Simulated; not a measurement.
## Quasiparticle gap of SbAs (honeycomb monolayer)

Wanted: the gap of SbAs (honeycomb monolayer) with a many-body correction, and the time that it takes.

Calculated with an electronic-structure code; PBEsol, then G0W0 on it, plane waves, PAW.

## (1) The starting structure

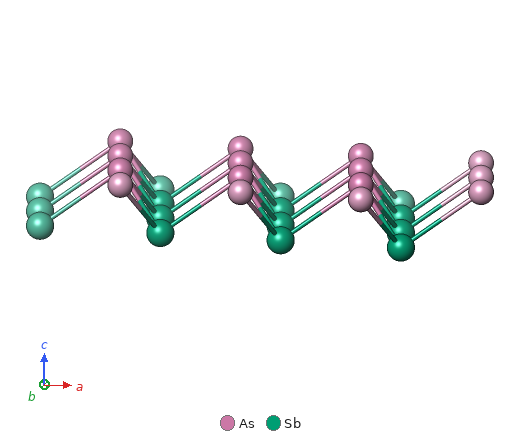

The cell as given, nearly edge on (arsenic pink, antimony teal). 3×3×1 cells are drawn. Some periodic images of atoms are drawn too.

The cell holds 2 atoms: 1 As and 1 Sb. Cell: a = 3.773 Å, b = 3.773 Å, c = 26.200 Å, α = 90.0°, β = 90.0°, γ = 120.0°. Vacuum lies along c.

The structure was relaxed with PBEsol-D3(BJ). The runs that relaxed it are not among those shown. Spin-orbit coupling is left out unless a step names it. The Coulomb interaction is cut off across the vacuum.

The logs state that the PAW files were generated under PBE.

## (2) The PBEsol band structure

Levels along a band path and on the mesh show where this functional puts the band edges.

This step: DFT, PBEsol, plane waves, PAW; PAW set soft_1.

Contents of input.yaml:

```yaml
crystal:
  lattice:
    - [3.7728062046, 0.0, 0.0]
    - [-1.8864031023, 3.2673460168, 0.0]
    - [0.0, 0.0, 26.2]
  atoms:
    - { symbol: As, position: [0.3333333333, 0.6666666667, 0.5288420073] }
    - { symbol: Sb, position: [0.6666666667, 0.3333333333, 0.4711579927] }
  periodic: [true, true, false]
kpoints:
  mp_grid: { grid: [6, 6, 1] }
  band_path:
    path:
      - [0, 0, 0]
      - [0.5, 0, 0]
      - [0.3333333333333, 0.3333333333333, 0]
      - [0, 0, 0]
    npoints: 10
hamiltonian:
  xc: pbesol
  pseudopotentials: { kind: paw, paw: { folder: soft_1 }, xc_functional: pbe }
scf:
  occupations: { method: fermi_dirac, width: 0.02 }
  n_extra_bands: 4
output:
  eigenvalues: true
  write_density: true
  write_potential: true
  elf: true
  volumetric_format: npy
```

Run with:

```bash
> dft run input.yaml --threads 8 --pin off --max-ram 17510MiB --backend cpu --events-out ev --progress --plain --runs-dir out
```

Numbers of over 12 decimals in the logs are rounded to 6 here.

What it wrote:

```text
scf.n_extra_bands = 4 over 15 filled bands (N_el = 30.0): the run solves 19 bands
Engine: dft, aarch64-unknown-linux-gnu
Pseudopotentials: kind: paw
Pseudopotential: As, paw, valence charge 15, recommended cutoff 420 eV (normal), soft_1/As.paw
Pseudopotential: Sb, paw, valence charge 15, recommended cutoff 420 eV (normal), soft_1/Sb.paw
Functional definition: PBEsol
  exchange = pbesol_x
  correlation = pbesol_c
Crystal: 2 atoms, lattice volume = 322.969 Å³
Basis set: ecut = 420 eV, 6315 PW (Γ)
Bands: 19, of which v1, the nominal top of the filled ones, is band 15 counted from 1 (14 counted from 0)
Symmetry: 6 space group operations
Space group: P3m1 (ITA 156), of the structure as read, at distance tolerance 6.9e-5 Å
k-points: 7 of 36 (time reversal used)
Non-local potential: As, projectors of the file, l = 0: 2, l = 1: 2, l = 2: 3, l = 3: 1
Non-local potential: Sb, projectors of the file, l = 0: 2, l = 1: 2, l = 2: 2, l = 3: 1
PAW form: soft (Blöchl's): semilocal exchange-correlation on the pseudo side does not see the compensation charge
PAW frozen core: As, regenerated for the run's functional, and the local potential with it (the file was generated under x = pbe(κ = 0.804, μ = 0.219515), c = pbe(β = 0.066725))
PAW frozen core: Sb, regenerated for the run's functional, and the local potential with it (the file was generated under x = pbe(κ = 0.804, μ = 0.219515), c = pbe(β = 0.066725))
PAW one-centre angular grid: As, 590 points (default); XC on 64 Gauss nodes
PAW one-centre angular grid: Sb, 590 points (default); XC on 64 Gauss nodes
Initial density: superposition of atomic densities (neutral atoms: chi_scale 0, normalization atom)
Initial wavefunctions: pseudopotential atomic-orbital guess
Functional: x = pbesol(κ = 0.804, μ = 0.123457), c = pbesol(β = 0.046)
iter 1 solved again at ethr=2.38e-3 eV; its pass at ethr=3.10e-3 eV (dr2=7.15e-1 eV) is discarded
SCF iter   1: F=—  HF=-11221.007795 eV  |F-HF|=—  |Δ(HF+E_count)|=         —  Δρ=1.07e-2  dr2=7.32e-1  ethr=2.38e-3  ⟨swp⟩=1.0  Hψ=1204  notcnv=0
preconditioner: auto → none  [insulator: Δε(μ)=1.550 eV  Ē_g=8.997 eV  σ=0.020 eV  W_gap=1.00  n_scr=14 (ndim 8)  ℏωp=6.5 eV  f_vac=0.772  D(μ)=0.00/eV (n_scr^D=0)  ε∞_Penn≈1.5]
SCF iter   2: F=—  HF=-11221.360717 eV  |F-HF|=—  |Δ(HF+E_count)|=   3.53e-1  Δρ=1.10e-2  dr2=4.37e0  ethr=2.38e-3  ⟨swp⟩=4.9  Hψ=434  notcnv=0  recentre
SCF iter   3: F=—  HF=-11220.934552 eV  |F-HF|=—  |Δ(HF+E_count)|=   4.26e-1  Δρ=7.28e-3  dr2=3.83e-1  ethr=2.38e-3  ⟨swp⟩=4.7  Hψ=415  notcnv=0
SCF iter   4: F=—  HF=-11220.884490 eV  |F-HF|=—  |Δ(HF+E_count)|=   5.01e-2  Δρ=3.98e-3  dr2=4.09e-2  ethr=1.28e-3  ⟨swp⟩=2.9  Hψ=292  notcnv=0
SCF iter   5: F=—  HF=-11220.877439 eV  |F-HF|=—  |Δ(HF+E_count)|=   7.05e-3  Δρ=5.29e-4  dr2=3.08e-3  ethr=1.36e-4  ⟨swp⟩=4.0  Hψ=251  notcnv=0
SCF iter   6: F=—  HF=-11220.877008 eV  |F-HF|=—  |Δ(HF+E_count)|=   4.31e-4  Δρ=2.67e-4  dr2=8.02e-5  ethr=1.03e-5  ⟨swp⟩=3.0  Hψ=223  notcnv=0
SCF iter   7: F=—  HF=-11220.877029 eV  |F-HF|=—  |Δ(HF+E_count)|=   2.08e-5  Δρ=8.39e-5  dr2=1.61e-5  ethr=2.67e-7  ⟨swp⟩=3.6  Hψ=296  notcnv=0
SCF iter   8: F=—  HF=-11220.877028 eV  |F-HF|=—  |Δ(HF+E_count)|=   3.03e-7  Δρ=8.44e-6  dr2=2.53e-7  ethr=5.37e-8  ⟨swp⟩=2.9  Hψ=178  notcnv=0
SCF iter   9: F=-11220.877028 eV  HF=-11220.877028 eV  |F-HF|=1.51e-10  |Δ(HF+E_count)|=   2.38e-8  Δρ=2.83e-6  dr2=1.83e-8  ethr=3.33e-10  ⟨swp⟩=7.1  Hψ=532  notcnv=0
SCF 1 converged in 9 iterations: F = -11220.877028 eV  dr2 = 1.83e-8
  greatest PAW one-centre occupation: 0.999 electrons in one spin orbital (limit 2), on the As atom at site 0 (counted from 0), in its partial waves of l = 2
NSCF: frozen V_eff on 31 k-points
WARN: The output density's exchange-correlation potential varies sharply where the density is thin. Do not read a vacuum level from v_tot or v_xc, or from such a field of the output density. On a cell that repeats whose density bears no net charge and no dipole along the vacuum's axis use v_es (v_loc + v_h of the components); under efield.dipole_correction with no amplitude use v_es + v_field, which holds any externa [...]
SCF converged after 9 iterations
Free energy (F): -11220.877028 eV
Harris-Foulkes:  -11220.877028 eV  (|F-HF|=1.51e-10)
Internal energy: -11220.877028 eV  (E = F + TS)
E sigma→0 (E₀):  -11220.877028 eV
Fermi energy:    -4.377919 eV
--- Per-component energies (eV) ---
  E_band       = -836.783338
  E_kinetic    = 259.916400
  E_local      = -40075.527268  (includes V_loc(G=0)·N_el)
  E_nonlocal   = -0.242971
  E_hartree    = 19806.475166
  E_xc         = -167.331356
  E_vxc        = -163.262102  (∫ρ·V_xc dr)
  E_paw        = -6438.876386  (= ΣΔE_a)
  E_vpaw       = -470.618311  (= ΣTr[D̂ρ^β])
  E_aug_tail   = 0.000128  (compensation charges beyond the density's cutoff)
  E_ewald      = 15393.410973
  E_core_change = 1.298285  (= ΣΔE_core)
  E_smearing   = -0.000000  (= −TS)
  E_closure    = -0.000000  (closes the sum)
  Σ components = -11220.877028   (vs F -11220.877028, Δ=0.00e0)
--- Band table (eV; the first three rows and the last of 7) ---
  k-point 0: bands = [... 11 lower, -11.9793, -5.8651, -5.0194, -5.0194, -3.1340, -1.6431, -1.6431, -0.5611]
  k-point 1: bands = [... 11 lower, -11.9245, -7.1296, -5.7082, -5.6467, -2.9450, -1.2705 (-1.2705°), -1.1164, -0.1030]
  k-point 2: bands = [... 11 lower, -12.4317, -8.6232, -6.4888, -5.9566, -3.7144, -1.6315, -0.8599, 0.7355]
  k-point 6: bands = [... 11 lower, -13.6806, -9.2544, -7.2872, -6.8944, -3.5632, -1.3737, -0.6066, 2.2750]
  ° read free of the cell's end (the report's vacuum.weakly_bound_levels)
```

Wall time 2.1 s (8 threads of Arm Neoverse V1, shared host); peak memory 0.63 GiB; 14 s of CPU time.

Numbers from this step:

```yaml
filled_bands: 15
gap: 1.305 eV
valence_top_at: Γ
conduction_bottom_at: k = (0.000, 0.333, 0.000)
least_direct_gap: 1.885 eV
cell_height: 26.2 Å
thickness_between_outer_atoms: 1.511 Å
ionisation_potential_top_face: 5.179 eV
electron_affinity_top_face: 3.874 eV
```

Over mesh and path the gap is 1.305 eV, from k = Γ to k = (0.000, 0.333, 0.000). The least direct gap found is 1.885 eV, at k = Γ. The program's warnings for this run: xc potential rough in thin density.

The electronic bands at the labelled points (eV, zero at the top of the highest nominally filled band):

| point | band 12 | band 13 | band 14 | band 15 | band 16 | band 17 | band 18 | band 19 |
| --- | --- | --- | --- | --- | --- | --- | --- | --- |
| Γ | -6.96 | -0.85 | 0.00 | 0.00 | 1.89 | 3.38 | 3.38 | 4.46 |
| M | -8.40 | -3.45 | -1.79 | -1.72 | 1.65 | 2.71 | 4.10 | 5.51 |
| K | -8.66 | -4.23 | -2.27 | -1.88 | 1.46 | 3.65 | 4.41 | 7.29 |
| Γ | -6.96 | -0.85 | 0.00 | 0.00 | 1.89 | 3.38 | 3.38 | 4.46 |

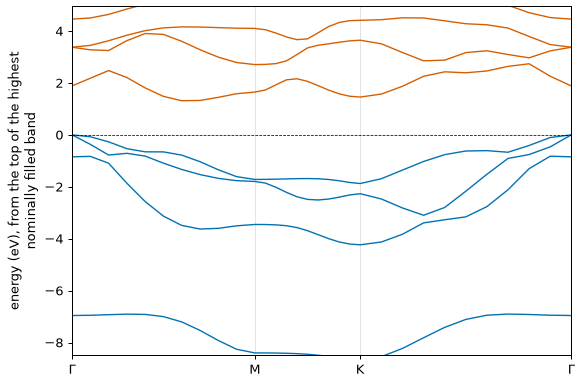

Electronic bands along the path; lines of filled and empty bands in two colours.

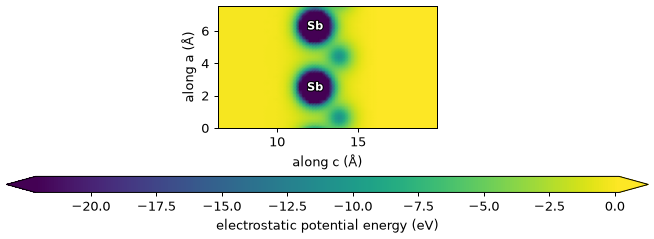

Electrostatic potential energy in the ca plane at fractional y = 0.333, with atoms of Sb within 0.2 Å of it. With pseudopotentials it is smooth inside the atoms' cores, unlike the true potential. The far vacuum is left out of the map.

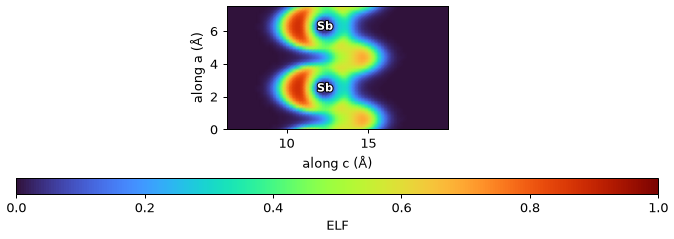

ELF in the ca plane at fractional y = 0.333, with atoms of Sb within 0.2 Å of it. It is the smooth field of the valence electrons, not physical close to the nuclei. The far vacuum is left out of the map.

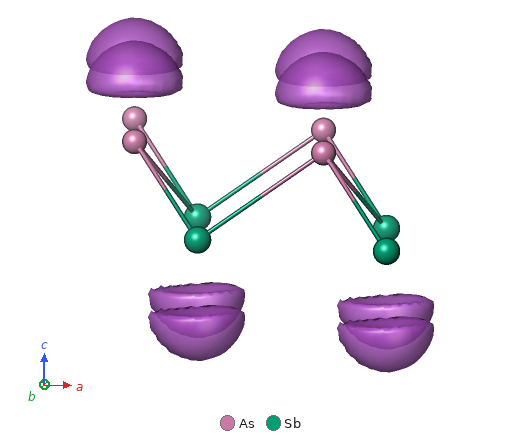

Surface of ELF = 0.8. 2×2×1 cells are drawn.

## (3) The quasiparticle correction

G0W0 replaces the xc potential by a self-energy built once from the orbitals of the start. Levels are corrected in the window of bands that the input names, at points of the mesh.

This step: G0W0 on PBEsol, plane waves, PAW; PAW set soft_1.

input.yaml, the sections that differ from step 2:

```yaml
kpoints:
  mp_grid: { grid: [6, 6, 1] }
scf:
  occupations: { method: fixed }
  convergence: { dr2_threshold: 1.0e-10 }
gw:
  n_empty_bands: 476
  ecut_chi: 75.0
  qp_bands: [v2, c2]
  qp_kpoints: band_edges
  screening: { model: contour_deformation }
# crystal, hamiltonian: as in step 2
# output: removed
```

What it wrote:

```text
[...]
Crystal: 2 atoms, lattice volume = 322.969 Å³
Basis set: ecut = 420 eV, 6315 PW (Γ)
Bands: 19, of which v1, the nominal top of the filled ones, is band 15 counted from 1 (14 counted from 0)
Symmetry: 6 space group operations
[...]
k-points: 7 of 36 (time reversal used)
[...]
SCF iter  11: F=-11220.877028 eV  HF=-11220.877028 eV  |F-HF|=1.82e-12  |Δ(HF+E_count)|=  6.91e-11  Δρ=1.14e-7  dr2=5.70e-11  ethr=1.00e-12  ⟨swp⟩=13.7  Hψ=847  notcnv=0
SCF 1 converged in 11 iterations: F = -11220.877028 eV  dr2 = 5.70e-11
[...]
NSCF: frozen V_eff on 7 k-points
G₀W₀ screening: q 1/7
[... further progress lines ...]
SCF converged after 11 iterations
Free energy (F): -11220.877028 eV
[...]
Internal energy: -11220.877028 eV  (E = F + TS)
E sigma→0 (E₀):  -11220.877028 eV
Fermi energy:    -5.019509 eV
[...]
--- Band table (eV; the first three rows and the last of 7) ---
  k-point 0: bands = [... 11 lower, -11.9793, -5.8651, -5.0195, -5.0195, -3.1341, -1.6432, -1.6432, -0.5611]
  k-point 1: bands = [... 11 lower, -11.9246, -7.1296, -5.7083, -5.6468, -2.9451, -1.2706 (-1.2706°), -1.1165, -0.1030]
  k-point 2: bands = [... 11 lower, -12.4318, -8.6232, -6.4889, -5.9566, -3.7145, -1.6316, -0.8600, 0.7355]
  k-point 6: bands = [... 11 lower, -13.6807, -9.2544, -7.2873, -6.8945, -3.5632, -1.3737, -0.6066, 2.2750]
  ° read free of the cell's end (the report's vacuum.weakly_bound_levels)
--- G₀W₀: contour deformation, 7 samples at zero and on the imaginary axis and 2 off it, 36 q-points, 476 empty bands' worth ---
  eigenvalues of the whole cell's RPA ε∞ on this k-mesh (on a slab, of 1 + 4πα/V) = 1.1522, 4.1561, 4.1561; static W/v taken at q = 0 is 0.466910
  gw.qp_kpoints: band_edges: 7 of 7 stored k-points solved, in 1 pass; an edge of the gap read off the rows below is read off those points alone
    ik  band        ε_KS         Σx   Σc(E_QP)       V_xc       Z   E_QP_lin       E_QP  E_QP is
     0    14     -5.0195   -15.8277     0.7200   -14.7207  0.7269    -5.4109    -5.4065  root
     0    15     -5.0195   -15.8277     0.7200   -14.7207  0.7269    -5.4109    -5.4065  root
     0    16     -3.1341    -9.2713    -3.4852   -13.3691  0.7449    -2.5086    -2.5214  root
     0    17     -1.6432    -9.3665    -3.9058   -13.8292  0.6998    -1.0683    -1.0863  root
     1    14     -5.7083   -13.5378     1.2017   -11.7490  0.7112    -6.3093    -6.2954  root
     1    15     -5.6468   -15.6265     0.9244   -14.2855  0.7218    -6.0690    -6.0633  root
     1    16     -2.9451    -8.8318    -3.4073   -12.7652  0.7324    -2.4091    -2.4191  root
     1    17     -1.2706    -7.8800    -3.6487   -12.0166  0.7197    -0.7813    -0.7827  root
     2    14     -6.4889   -15.6339     1.2983   -13.8774  0.7116    -6.9557    -6.9470  root
     2    15     -5.9566   -14.6210     1.1660   -12.9425  0.7090    -6.4793    -6.4691  root
     2    16     -3.7145    -8.0315    -3.0403   -11.4853  0.7390    -3.2957    -3.3010  root
     2    17     -1.6316    -7.0333    -3.7882   -11.2439  0.7146    -1.2044    -1.2092  root
     3    14     -6.8142   -15.6655     1.4487   -13.7449  0.7058    -7.2946    -7.2861  root
     3    15     -6.7370   -14.3805     1.4533   -12.4046  0.6943    -7.2759    -7.2595  root
     3    16     -3.3711    -8.3442    -3.2777   -12.0682  0.7339    -2.9181    -2.9247  root
     3    17     -2.3112    -7.1920    -3.3917   -10.9682  0.7211    -1.9218    -1.9267  root
     4    14     -7.1913   -15.0841     1.4364   -13.1997  0.6937    -7.6470    -7.6393  root
     4    15     -5.6415   -14.3444     1.1267   -12.6785  0.7129    -6.1916    -6.1807  root
     4    16     -2.6283    -8.2789    -3.2960   -12.0227  0.7261    -2.1721    -2.1806  root
     4    17     -1.8508    -8.4117    -3.7690   -12.6956  0.7154    -1.3223    -1.3359  root
     5    14     -7.7407   -15.0082     1.9157   -12.6024  0.6781    -8.2444    -8.2309  root
     5    15     -6.3466   -14.8157     1.3265   -12.9761  0.7027    -6.8712    -6.8597  root
     5    16     -2.9072    -7.8417    -3.2473   -11.5070  0.7253    -2.4827    -2.4892  root
     5    17     -1.8816    -7.5531    -3.6716   -11.6755  0.7184    -1.4261    -1.4309  root
     6    14     -7.2873   -15.2134     1.8283   -12.9189  0.6678    -7.7644    -7.7535  root
     6    15     -6.8945   -14.9781     1.5679   -12.8769  0.6938    -7.4431    -7.4278  root
     6    16     -3.5632    -7.4038    -3.0984   -10.9033  0.7332    -3.1570    -3.1621  root
     6    17     -1.3737    -7.3216    -3.8810   -11.6177  0.6866    -0.9500    -0.9586  root
```

It took 2.7 min on 8 threads; peak memory 7.4 GiB; 21 min of CPU time.

This step gave:

```yaml
bands_summed: 491
plane_waves_in_the_screening_matrix: 499
q_points_in_the_mesh: 36
g0w0_gap_over_the_corrected_points: 2.106 eV
k_of_the_valence_top: 0, 0, 0
k_of_the_conduction_bottom: 0, 0.3333, 0
starting_gap_on_the_mesh: 1.305 eV
z_at_the_valence_top: 0.7269
z_at_the_conduction_bottom: 0.7390
least_direct_g0w0_gap_over_the_corrected_points: 2.885 eV
```

Over all 7 irreducible mesh points the G0W0 gap is 2.106 eV, from k = Γ to k = (0.000, 0.333, 0.000). The PBEsol gap of this run on the mesh is 1.305 eV. The two states that bound the G0W0 gap lie that far apart at the start, so the correction of the gap is 2.106 − 1.305 = +0.801 eV.

Labels follow the order of the start: v1 is the top filled band, c1 the lowest empty one; levels that stay degenerate share a row, the window can cut a multiplet, doubted levels are not marked in this list, bands outside the window were not corrected, and the list may be a part of the corrected levels. Levels before and after the correction, in eV, zero at the valence-band top of each column:

|  | conduction bottom | valence top |
| --- | --- | --- |
| Kohn-Sham | 1.31 | 0.00 |
| G0W0 | 2.11 | 0.00 |

|  | level | occupation | energy (eV) |
| --- | --- | --- | --- |
| Kohn-Sham | Γ v2-v1 | 2 | 0.000 |
| Kohn-Sham | Γ c1 | 0 | 1.885 |
| Kohn-Sham | Γ c2 | 0 | 3.376 |
| Kohn-Sham | (0 0.333 0) v2 | 2 | -1.469 |
| Kohn-Sham | (0 0.333 0) v1 | 2 | -0.937 |
| Kohn-Sham | (0 0.333 0) c1 | 0 | 1.305 |
| Kohn-Sham | (0 0.333 0) c2 | 0 | 3.388 |
| G0W0 | Γ v2-v1 | 2 | 0.000 |
| G0W0 | Γ c1 | 0 | 2.885 |
| G0W0 | Γ c2 | 0 | 4.320 |
| G0W0 | (0 0.333 0) v2 | 2 | -1.540 |
| G0W0 | (0 0.333 0) v1 | 2 | -1.063 |
| G0W0 | (0 0.333 0) c1 | 0 | 2.106 |
| G0W0 | (0 0.333 0) c2 | 0 | 4.197 |

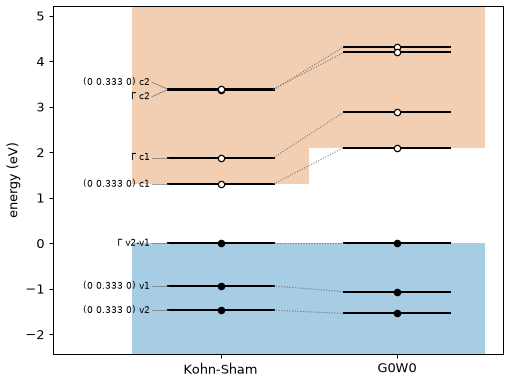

Levels before and after the correction. Shaded: valence and conduction bands. Filled marks are occupied levels, open marks empty ones.

The parts of the quasiparticle energy for the two states that bound the G0W0 gap, in eV on the run's own scale (QP = start + Σx + Σc − Vxc, with Σc at the quasiparticle energy):

| edge | k | band | start | Σx | Σc | Vxc | Z | QP |
| --- | --- | --- | --- | --- | --- | --- | --- | --- |
| valence top | Γ | 14 | −5.019 | −15.828 | 0.720 | −14.721 | 0.727 | −5.407 |
| conduction bottom | (0.000, 0.333, 0.000) | 16 | −3.715 | −8.031 | −3.040 | −11.485 | 0.739 | −3.301 |

(Part 1 of 2 ends here.)

[Paths, hosts, dates, memory and timing lines, banners, echoed tables and standing remarks are left out of the program output.]

[Logs are printed without paths, hosts, clocks, repeated set-up lines and the standing remarks that a program may print on its own settings, such as how far it seeks lower states.]

[Runs of the session that timed out or met a known fault of the program may be left out.]

[Cells called generated may have been cut or substituted from an entry of the Crystallography Open Database or the Materials Project.]

[Hosts, paths, dates, database ids (printed as entryN), source tags and the programs' standing remarks are cut or masked in the printed files.]
